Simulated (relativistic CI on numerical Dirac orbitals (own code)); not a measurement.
**Relativistic CI calculation, with input and output: Mn⁵⁺**

System: Mn⁵⁺.
Method: Dirac-Coulomb-Breit CI, KLI orbitals optimised for each configuration, model QED (radiative potential, 1s self-energy scaled to tabulated hydrogen-like ionisation energies), valence Slater integrals scaled by 0.85, one configuration in a parametric crystal field (relativistic CI on numerical Dirac orbitals, in-house).

### Input
```
atom Mn  Z=25  charge=5  electrons=20
nucleus A=55  rms_radius_fm=3.7057
hamiltonian dirac-coulomb  breit=on  qed=on  c_scale=1
orbitals kli  potential=per-configuration
slater_scale 0.85
correlation none
mixing on
configurations
  [Ar] 3d2
end
crystal_field D4h 10Dq=21850 Ds=2180 Dt=-230
```

The program writes its results to a structured record and prints no log; tables and figures of this report are taken from that record.

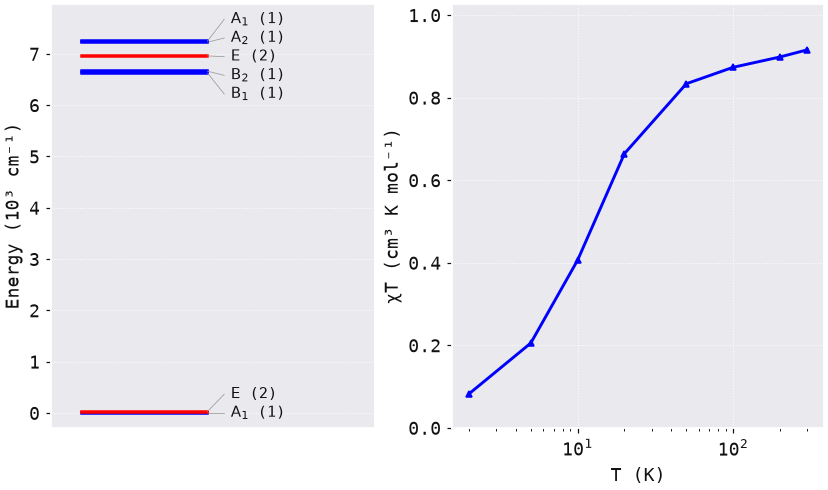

Mn⁵⁺ (3d²) in a field of D4h symmetry with 10Dq = 21,850, Ds = 2,180, Dt = −230 cm⁻¹. Labels give the double-group representation and, in brackets, the degeneracy; the lowest 7 of 35 levels are drawn. One open-shell configuration in a parametric field without covalency; powder susceptibility by Van Vleck's formula. The ground level is A₁, a singlet, with total spin S = 1.00 (from expectation values). The next level lies at 28 cm⁻¹ (E). The field lowers the ground state by 20,200 cm⁻¹ against the free ion. χT is 0.0821 cm³ K mol⁻¹ at 2 K, 0.834 at 50 K and 0.916 at 300 K, an effective moment of 2.71 μB at room temperature.

### Key numbers

```tsv
quantity	value
outcome	converged
levels computed	35
hardware	1 CPU thread, shared host
```
